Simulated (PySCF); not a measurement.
**C₄H₆OSi: NMR shielding calculation**

C₄H₆OSi, SMILES [SiH3]c1ccco1, computed with GIAO PBE0/pcSseg-1 NMR shielding, non-relativistic, gas phase (PySCF 2.14.0).

The geometry comes from this level: GFN2-xTB, MD frame at 1000 fs, 300 K. It belongs to a series of runs on one base structure; here: MD frame at 1000 fs, 300 K. Figures and captions count atoms from 1; the log counts them from 0 in places.

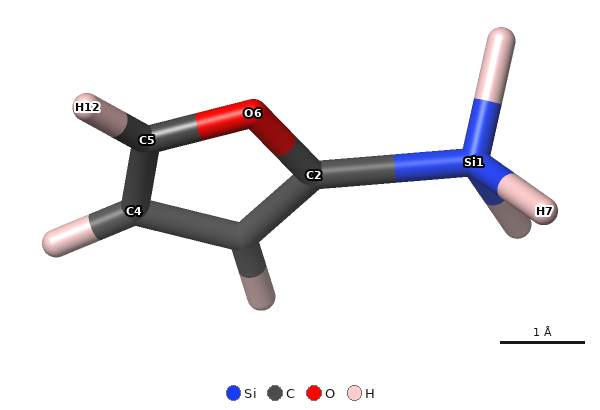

Fig. 1: The input geometry (stick view, seen at a tilt; atoms are numbered from 1 in the order of the input).

### The input
```
{"job": {"kind": "nmr", "xc": "PBE0", "basis": "pcSseg-1", "pop": false}, "charge": 0, "multiplicity": 1}
Si     1.529000     0.382900     0.186700
C     -0.295500    -0.203400     0.403000
C     -0.793900    -1.497700     0.344800
C     -2.175800    -1.398500     0.415800
C     -2.414500    -0.081500     0.583300
O     -1.311300     0.674800     0.525000
H      2.249200     0.921800     1.346900
H      1.539600     1.418200    -0.870900
H      2.398200    -0.744500    -0.129900
H     -0.280100    -2.443900     0.257700
H     -2.928900    -2.132600     0.476600
H     -3.327400     0.479500     0.857600
```

The first line tells a small driver script what to run in PySCF; the rest is the geometry in Å.

Command:
```bash
OMP_NUM_THREADS=1 python <driver script> task.json out
```

### The program's output
```
coarse grid: 10776 points
cycle   1  E = -520.1983444070  dE =  9.892e-01  |g| = 4.106e-01  |ddm| = 3.231e+00
cycle   2  E = -520.1862675761  dE =  1.208e-02  |g| = 4.923e-01  |ddm| = 6.744e-01
cycle   3  E = -520.2347946322  dE = -4.853e-02  |g| = 5.992e-02  |ddm| = 3.429e-01
cycle   4  E = -520.2353636173  dE = -5.690e-04  |g| = 2.447e-02  |ddm| = 4.860e-02
cycle   5  E = -520.2354854296  dE = -1.218e-04  |g| = 7.394e-03  |ddm| = 2.415e-02
cycle   6  E = -520.2354934055  dE = -7.976e-06  |g| = 4.381e-03  |ddm| = 9.126e-03
cycle   7  E = -520.2354980508  dE = -4.645e-06  |g| = 3.705e-04  |ddm| = 3.840e-03
final grid: 100200 points
cycle   8  E = -520.2804285243  dE = -1.374e-05  |g| = 1.002e-02  |ddm| = 2.411e-02
cycle   9  E = -520.2803942791  dE =  3.425e-05  |g| = 1.684e-02  |ddm| = 1.591e-02
cycle  10  E = -520.2804467671  dE = -5.249e-05  |g| = 1.783e-03  |ddm| = 1.084e-02
cycle  11  E = -520.2804475595  dE = -7.924e-07  |g| = 2.639e-04  |ddm| = 1.773e-03
cycle  12  E = -520.2804475705  dE = -1.103e-08  |g| = 1.271e-04  |ddm| = 2.649e-04
cycle  13  E = -520.2804475745  dE = -3.967e-09  |g| = 2.713e-05  |ddm| = 1.247e-04
cycle  14  E = -520.2804475746  dE = -1.430e-10  |g| = 1.291e-05  |ddm| = 3.555e-05
```

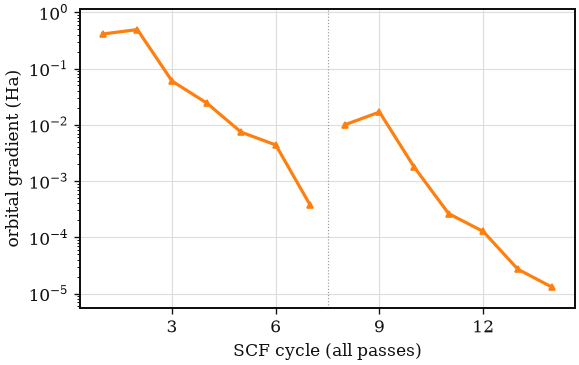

Fig. 2: Convergence of the self-consistent field: orbital gradient against the SCF cycle. The dotted line marks the change from a coarse to the final integration grid. The first 7 cycles use a coarse grid, the final grid takes over at cycle 8, and the field converges after 14 cycles in all.

```
converged SCF energy = -520.2804475746

GIAO shielding tensors (ppm)
atom      isotropic    diamagn.    paramagn.     s11        s22        s33       span
  0 Si     435.030     879.411    -444.381    391.011    427.136    486.941     95.930
  1 C       34.721     256.077    -221.356    -34.914     31.095    107.982    142.896
  2 C       56.123     253.225    -197.102    -42.948     56.638    154.678    197.626
  3 C       73.546     256.874    -183.328    -20.672     71.513    169.796    190.468
  4 C       30.426     250.208    -219.782    -44.802     34.291    101.788    146.590
  5 O       17.466     396.113    -378.648   -128.471    -93.153    274.021    402.491
  6 H       27.107      28.312      -1.205     24.013     25.059     32.250      8.237
  7 H       26.987      28.419      -1.432     23.528     25.307     32.126      8.598
  8 H       27.316      29.261      -1.945     23.554     26.476     31.916      8.362
  9 H       24.390      31.888      -7.498     22.280     24.103     26.786      4.506
 10 H       25.300      31.368      -6.068     23.782     25.816     26.302      2.520
 11 H       23.591      28.011      -4.420     20.288     24.507     25.979      5.690
```

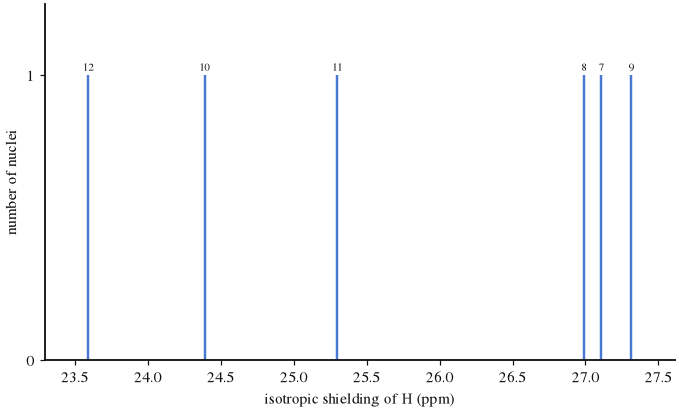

Fig. 3: Isotropic shieldings of the hydrogen nuclei in this fixed geometry, labelled by atom number; shielding grows to the right, so chemical shift grows to the left. The least shielded is H12 (23.6 ppm), the most shielded H9 (27.3 ppm).

### Key numbers

| quantity | value |
| --- | --- |
| outcome | converged |
| total energy | −520.280448 hartree |
| HOMO | −6.70 eV |
| LUMO | −0.34 eV |
| dipole moment | 1.22 D |
| isotropic shielding, Si | 435.0 ppm |
| isotropic shielding, C | 30.4 to 73.5 ppm |
| isotropic shielding, O | 17.5 ppm |
| isotropic shielding, H | 23.6 to 27.3 ppm |
| hardware | 1 CPU thread, shared host |
| wall time | 18 s |
| peak memory | 0.69 GiB |

Hardware used: one thread of AMD EPYC. The machine was shared with other jobs.
